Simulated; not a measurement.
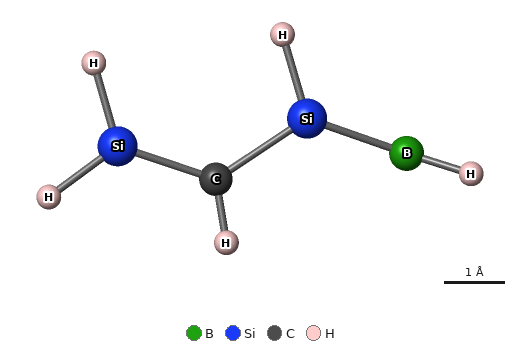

Figure 1. The structure as given in the input (ball-and-stick view, seen at a tilt). Bond lengths as drawn: B–H 1.16 Å, B–Si 1.82 Å, C–H 1.09 Å, C–Si 1.76 to 1.86 Å and H–Si 1.46 to 1.48 Å.

## CH5BSi2: geometry relaxation

- system: CH5BSi2
- method: RKS PBE-D4/STO-3G

It belongs to a series of runs on one base structure; here: end point A relaxed.

**What the program printed**
```
The last accepted step is kept in [file] (removed where the run ends without a failure and the disk answers)
Engine: dft, aarch64-unknown-linux-gnu
Functional definition: PBE
  parameter kappa = 0.804
  parameter beta = 0.06672455060314922
  exchange = pbe_x(kappa = kappa, mu = beta*pi^2/3)
  correlation = pbe_c(beta = beta)
431 factors; integrals over basis functions are off by at most 2.0e-5 eV
mean field evaluation 1: about -17323.9495 eV, gradient 3.5e1 eV
mean field evaluation 2: about -17304.7620 eV, gradient 7.1e1 eV
mean field evaluation 4: about -17328.5490 eV, gradient 3.8e0 eV
mean field evaluation 8: about -17328.5349 eV, gradient 1.7e-1 eV
mean field evaluation 16: about -17321.0430 eV, gradient 2.3e1 eV
mean field -17328.53504522 eV, -636.8119172089 hartree, gradient 2.2e-5 eV, S^2 0.000000; 1 other end points of the search recorded, 0 dependent functions left out
the calculation of the forces begins
reference -17328.53506858 eV, -636.8119180674 hartree; 22, 22 occupied and 11, 11 virtual orbitals, 431 factors
relax step   1: F+E_penalty+E_count = -17328.76905487 eV  Δ(F+E_penalty+E_count) = +0.000e0 eV  max|allowed force component| = 1.745e0 eV/Å  Δτ_max = 0.0000 Å  (36 SCF iters, accepted)
these checks for a lower state are left out or cut short: starts, cluster_reference, orbital_swaps, neighbouring_geometries, increment
431 factors; integrals over basis functions are off by at most 3.8e-5 eV
mean field -17328.77414953 eV, -636.8207041303 hartree, gradient 1.2e-5 eV, S^2 0.000000; 0 other end points of the search recorded, 0 dependent functions left out
the calculation of the forces begins
reference -17328.77417275 eV, -636.8207049834 hartree; 22, 22 occupied and 11, 11 virtual orbitals, 431 factors
relax step   2: F+E_penalty+E_count = -17329.01321862 eV  Δ(F+E_penalty+E_count) = -2.442e-1 eV  max|allowed force component| = 6.313e-1 eV/Å  Δτ_max = 0.1673 Å  (27 SCF iters, accepted)
these checks for a lower state are left out or cut short: starts, cluster_reference, orbital_swaps, neighbouring_geometries, increment
431 factors; integrals over basis functions are off by at most 4.4e-5 eV
mean field evaluation 32: about -17328.7996 eV, gradient 2.1e-5 eV
mean field -17328.79955662 eV, -636.8216378234 hartree, gradient 2.1e-5 eV, S^2 0.000000; 0 other end points of the search recorded, 0 dependent functions left out
the calculation of the forces begins
reference -17328.79957981 eV, -636.8216386760 hartree; 22, 22 occupied and 11, 11 virtual orbitals, 431 factors
relax step   3: F+E_penalty+E_count = -17329.04014368 eV  Δ(F+E_penalty+E_count) = -2.693e-2 eV  max|allowed force component| = 2.077e-1 eV/Å  Δτ_max = 0.0855 Å  (26 SCF iters, accepted)
these checks for a lower state are left out or cut short: starts, cluster_reference, orbital_swaps, neighbouring_geometries, increment
431 factors; integrals over basis functions are off by at most 4.7e-5 eV
mean field -17328.79899580 eV, -636.8216172138 hartree, gradient 7.1e-5 eV, S^2 0.000000; 0 other end points of the search recorded, 0 dependent functions left out
the calculation of the forces begins
reference -17328.79901901 eV, -636.8216180666 hartree; 22, 22 occupied and 11, 11 virtual orbitals, 431 factors
relax step   4: F+E_penalty+E_count = -17329.03995164 eV  Δ(F+E_penalty+E_count) = +1.920e-4 eV  max|allowed force component| = 1.500e-1 eV/Å  Δτ_max = 0.0667 Å  (25 SCF iters, rejected (line search))
these checks for a lower state are left out or cut short: starts, cluster_reference, orbital_swaps, neighbouring_geometries, increment
431 factors; integrals over basis functions are off by at most 4.4e-5 eV
mean field -17328.80148141 eV, -636.8217085584 hartree, gradient 6.9e-5 eV, S^2 0.000000; 0 other end points of the search recorded, 0 dependent functions left out
the calculation of the forces begins
reference -17328.80150460 eV, -636.8217094105 hartree; 22, 22 occupied and 11, 11 virtual orbitals, 431 factors
relax step   5: F+E_penalty+E_count = -17329.04224389 eV  Δ(F+E_penalty+E_count) = -2.100e-3 eV  max|allowed force component| = 9.706e-2 eV/Å  Δτ_max = 0.0333 Å  (24 SCF iters, accepted)
these checks for a lower state are left out or cut short: starts, cluster_reference, orbital_swaps, neighbouring_geometries, increment
431 factors; integrals over basis functions are off by at most 4.7e-5 eV
mean field -17328.80286344 eV, -636.8217593471 hartree, gradient 7.0e-5 eV, S^2 0.000000; 0 other end points of the search recorded, 0 dependent functions left out
the calculation of the forces begins
reference -17328.80288664 eV, -636.8217601996 hartree; 22, 22 occupied and 11, 11 virtual orbitals, 431 factors
relax step   6: F+E_penalty+E_count = -17329.04366676 eV  Δ(F+E_penalty+E_count) = -1.423e-3 eV  max|allowed force component| = 4.067e-2 eV/Å  Δτ_max = 0.0226 Å  (25 SCF iters, accepted)
these checks for a lower state are left out or cut short: starts, cluster_reference, orbital_swaps, neighbouring_geometries, increment
431 factors; integrals over basis functions are off by at most 4.9e-5 eV
mean field -17328.80304282 eV, -636.8217659390 hartree, gradient 7.0e-5 eV, S^2 0.000000; 0 other end points of the search recorded, 0 dependent functions left out
the calculation of the forces begins
reference -17328.80306602 eV, -636.8217667916 hartree; 22, 22 occupied and 11, 11 virtual orbitals, 431 factors
relax step   7: F+E_penalty+E_count = -17329.04391548 eV  Δ(F+E_penalty+E_count) = -2.487e-4 eV  max|allowed force component| = 1.042e-2 eV/Å  Δτ_max = 0.0135 Å  (26 SCF iters, accepted)
431 factors; integrals over basis functions are off by at most 4.9e-5 eV
mean field evaluation 64: about -17328.8030 eV, gradient 2.1e-2 eV
```

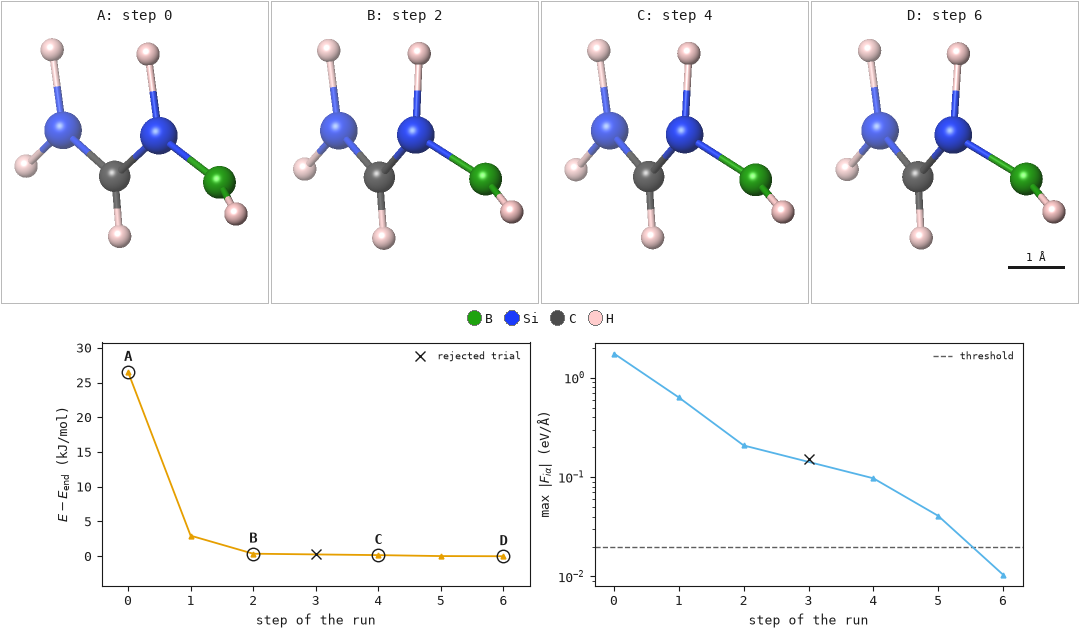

Figure 2. Frames of the relaxation (ball-and-stick view, seen at a tilt) above the curves, on which the letters mark them (the first geometry is step 0 here and step 1 in the log).

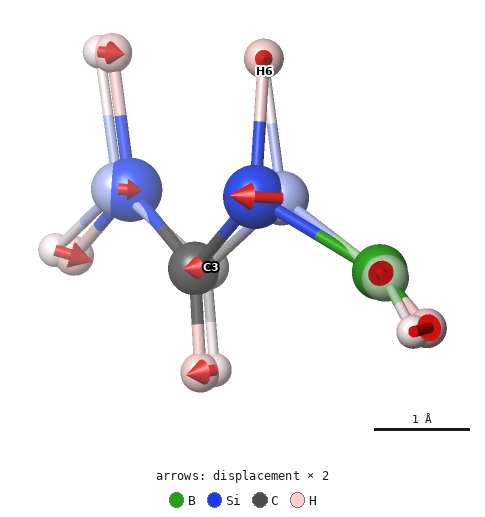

Figure 3. Start (faint) and end (solid) with the displacements as red arrows, magnified 2 times (ball-and-stick view, seen at a tilt). The two geometries are laid on each other by the best rigid fit. Over 6 geometry steps the energy falls by 26.5 kJ/mol. The largest force component goes from 1.7 to 0.01 eV/Å. The line search rejected the trial step at point 3 (counted from 0) and went back. The largest moves after the best rigid fit, 0.30 Å, are those of Si2 and H5. Largest moves by element: Si 0.30 Å, H 0.29 Å, B 0.20 Å, C 0.15 Å. Among the contacts that change: C3–Si4 1.764 → 1.703 Å, Si2–C3 1.861 → 1.823 Å, B1–Si2 1.823 → 1.792 Å, B1–H5 1.157 → 1.176 Å. Among the angles that change: B1–Si2–H6 124.1° → 114.8°, B1–Si2–C3 127.6° → 120.6°, C3–Si2–H6 107.4° → 113.2°. (Atoms are counted from 1 in the order of the input.)

```
mean field -17328.80304282 eV, -636.8217659390 hartree, gradient 7.0e-5 eV, S^2 0.000000; 2 other end points of the search recorded, 0 dependent functions left out
the calculation of the forces begins
reference -17328.80306602 eV, -636.8217667916 hartree; 22, 22 occupied and 11, 11 virtual orbitals, 431 factors
Total energy: -17329.04393868 eV, -636.8306186988 hartree
Atom 0 at     0.484373     2.589948    -0.412712 Å, force    -0.004221    -0.010417    -0.003762 eV/Å
Atom 1 at    -0.344011     1.126900     0.206566 Å, force    -0.005157    -0.003145     0.000432 eV/Å
Atom 2 at     0.492163    -0.492451     0.180314 Å, force     0.006488    -0.001610    -0.002798 eV/Å
Atom 3 at    -0.260126    -2.015773     0.056709 Å, force     0.006336    -0.005328     0.004944 eV/Å
Atom 4 at     1.028079     3.631572    -0.359664 Å, force     0.005016     0.007596     0.001363 eV/Å
Atom 5 at    -1.766038     1.046042    -0.115920 Å, force    -0.005267     0.003195     0.001475 eV/Å
Atom 6 at     1.589195    -0.470041     0.260107 Å, force     0.001404    -0.002385     0.003132 eV/Å
Atom 7 at     0.481522    -3.261726     0.164822 Å, force    -0.005511     0.009586    -0.003119 eV/Å
Atom 8 at    -1.705147    -2.154460     0.019777 Å, force     0.000913     0.002508    -0.001666 eV/Å
Dipole moment:    -0.042829    -0.181633     0.058664 e Å
```

**Trajectory as extended XYZ (Å, eV, eV/Å), 7 frames, from step=1 to step=7**
```
9
Properties=species:S:1:pos:R:3:forces:R:3 step=1 energy=-17328.76906
B     0.5315    2.7748   -0.3734   -0.8983  -1.7449   0.1270
Si   -0.2901    1.1737   -0.0810    0.2174  -0.4738   0.2600
C     0.5044   -0.5054    0.0364   -1.4824  -0.6154  -0.0639
Si   -0.2810   -2.0798    0.1651    0.5036   1.4782  -0.1760
H     1.0240    3.7896   -0.1146    0.2386   0.4655  -0.0019
H    -1.7516    0.9669   -0.1501    0.3926   0.4990  -0.1833
H     1.5883   -0.4825    0.0821    0.7021  -0.1841   0.0520
H     0.4005   -3.3617    0.3304    0.1892   0.3103  -0.0187
H    -1.7260   -2.2756    0.1051    0.1373   0.2652   0.0048
9
Properties=species:S:1:pos:R:3:forces:R:3 step=2 energy=-17329.01322
B     0.4878    2.6486   -0.3725   -0.1487  -0.2636   0.0932
Si   -0.3335    1.1149    0.0694    0.1097  -0.0354  -0.0011
C     0.5225   -0.5072    0.0791   -0.6313  -0.3061   0.0368
Si   -0.2717   -2.0359    0.1114    0.3416   0.5336  -0.0355
H     1.0196    3.6886   -0.2255   -0.0315  -0.0663  -0.0508
H    -1.7873    1.0324   -0.1488    0.3361   0.0191  -0.0245
H     1.6203   -0.5036    0.1505   -0.0076   0.0688  -0.0040
H     0.4635   -3.2810    0.2800   -0.0533   0.0354  -0.0401
H    -1.7210   -2.1566    0.0563    0.0850   0.0146   0.0261
9
Properties=species:S:1:pos:R:3:forces:R:3 step=3 energy=-17329.04014
B     0.4815    2.6120   -0.3862    0.0434   0.0186  -0.0007
Si   -0.3367    1.1152    0.1500   -0.0472   0.0685   0.0278
C     0.5045   -0.4971    0.1499   -0.0550  -0.2077  -0.0653
Si   -0.2651   -2.0208    0.0797    0.1076   0.1552  -0.0065
H     1.0206    3.6563   -0.3047   -0.0480  -0.0648  -0.0120
H    -1.7657    1.0276   -0.1432    0.0445   0.0167   0.0002
H     1.6038   -0.4826    0.2028   -0.0303   0.0245   0.0477
H     0.4686   -3.2691    0.2094   -0.0147   0.0008  -0.0149
H    -1.7115   -2.1415    0.0424   -0.0003  -0.0118   0.0237
9
Properties=species:S:1:pos:R:3:forces:R:3 step=4 energy=-17329.03995 accepted=F
B     0.4825    2.5976   -0.3986    0.0291   0.0578  -0.0350
Si   -0.3378    1.1181    0.1787   -0.0307   0.0449   0.0350
C     0.4987   -0.4954    0.1522    0.1331  -0.0650   0.1500
Si   -0.2607   -2.0165    0.0562   -0.0185  -0.0185   0.0090
H     1.0182    3.6438   -0.3445   -0.0088  -0.0234   0.0081
H    -1.7612    1.0376   -0.1281   -0.0384   0.0094  -0.0161
H     1.5945   -0.4770    0.2686   -0.0645   0.0051  -0.1154
H     0.4728   -3.2662    0.1665    0.0047  -0.0011   0.0165
H    -1.7071   -2.1421    0.0489   -0.0059  -0.0093  -0.0522
9
Properties=species:S:1:pos:R:3:forces:R:3 step=5 energy=-17329.04224
B     0.4969    2.5942   -0.3953   -0.0527   0.0971  -0.0250
Si   -0.3454    1.1238    0.1785    0.0155  -0.0229   0.0243
C     0.4909   -0.4931    0.1639    0.0052  -0.0904  -0.0105
Si   -0.2623   -2.0199    0.0634    0.0312   0.0790   0.0047
H     1.0272    3.6444   -0.3345    0.0037  -0.0791   0.0042
H    -1.7709    1.0414   -0.1285    0.0170   0.0327  -0.0153
H     1.5894   -0.4707    0.2304   -0.0241   0.0000   0.0208
H     0.4818   -3.2615    0.1882    0.0021  -0.0154  -0.0113
H    -1.7075   -2.1587    0.0341    0.0022  -0.0010   0.0082
9
Properties=species:S:1:pos:R:3:forces:R:3 step=6 energy=-17329.04367
B     0.4864    2.5926   -0.4034    0.0102   0.0274  -0.0191
Si   -0.3452    1.1248    0.1933   -0.0070  -0.0010   0.0209
C     0.4906   -0.4934    0.1742    0.0407  -0.0108   0.0046
Si   -0.2598   -2.0180    0.0564   -0.0119   0.0027   0.0048
H     1.0301    3.6347   -0.3517   -0.0046  -0.0152   0.0046
H    -1.7683    1.0490   -0.1227   -0.0121   0.0010  -0.0035
H     1.5882   -0.4703    0.2529   -0.0194   0.0010  -0.0056
H     0.4828   -3.2619    0.1701    0.0047  -0.0053   0.0008
H    -1.7049   -2.1575    0.0310   -0.0007   0.0003  -0.0076
9
Properties=species:S:1:pos:R:3:forces:R:3 step=7 energy=-17329.04391
B     0.4844    2.5899   -0.4127   -0.0042  -0.0104  -0.0038
Si   -0.3440    1.1269    0.2066   -0.0052  -0.0031   0.0004
C     0.4922   -0.4925    0.1803    0.0065  -0.0016  -0.0028
Si   -0.2601   -2.0158    0.0567    0.0063  -0.0053   0.0049
H     1.0281    3.6316   -0.3597    0.0050   0.0076   0.0014
H    -1.7660    1.0460   -0.1159   -0.0053   0.0032   0.0015
H     1.5892   -0.4700    0.2601    0.0014  -0.0024   0.0031
H     0.4815   -3.2617    0.1648   -0.0055   0.0096  -0.0031
H    -1.7051   -2.1545    0.0198    0.0009   0.0025  -0.0017
```

The run was set up as follows.

**The input**
```yaml
crystal:
  periodic: [false, false, false]
  atoms:
    - { symbol: B, position_ang: [0.53147, 2.77485, -0.37343] }
    - { symbol: Si, position_ang: [-0.29006, 1.1737, -0.08105] }
    - { symbol: C, position_ang: [0.50445, -0.50538, 0.03643] }
    - { symbol: Si, position_ang: [-0.281, -2.07981, 0.16514] }
    - { symbol: H, position_ang: [1.02397, 3.78959, -0.11459] }
    - { symbol: H, position_ang: [-1.7516, 0.96687, -0.15006] }
    - { symbol: H, position_ang: [1.58826, -0.4825, 0.08206] }
    - { symbol: H, position_ang: [0.40052, -3.36168, 0.33036] }
    - { symbol: H, position_ang: [-1.726, -2.27563, 0.10514] }
basis:
  gaussian: { orbitals: STO-3G }
hamiltonian:
  xc: pbe
  dispersion: d4
relax:
  f_tol: 0.02
  max_steps: 50
```

Launch command:
```bash
dft run input.yaml --threads 1 --pin off --max-ram 2048MiB --backend cpu --events-out ev --progress --plain --runs-dir out
```

**Summary**

- outcome: converged
- total energy: −17329.0439 eV
- mean-field energy: −17328.8031 eV
- largest force (length of the vector) at the end: 0.012 eV/Å
- hardware: 1 thread of Arm Neoverse V1, 24 GiB of memory available, shared host
- wall time: 13 s
- peak memory: 0.12 GiB
